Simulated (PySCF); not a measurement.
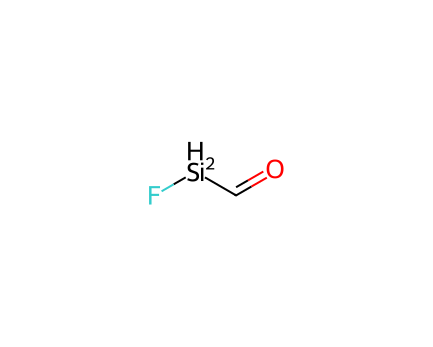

Source: calculation with PySCF.

2D structure.

Question: Transcribe the drawing into SMILES.

Answer: O=C[SiH2]F

Question: What is the molecular formula?

Answer: CH3FOSi.

Question: An optimisation with PBE0-D3(BJ)/def2-SVP gave a structure of which point group?

Answer: Cs. Other conformers may differ.

Timing: the PBE0-D3(BJ)/def2-SVP geometry optimisation behind this took 18 s of wall time on one thread of Intel Xeon Platinum 8259CL. Shared host.
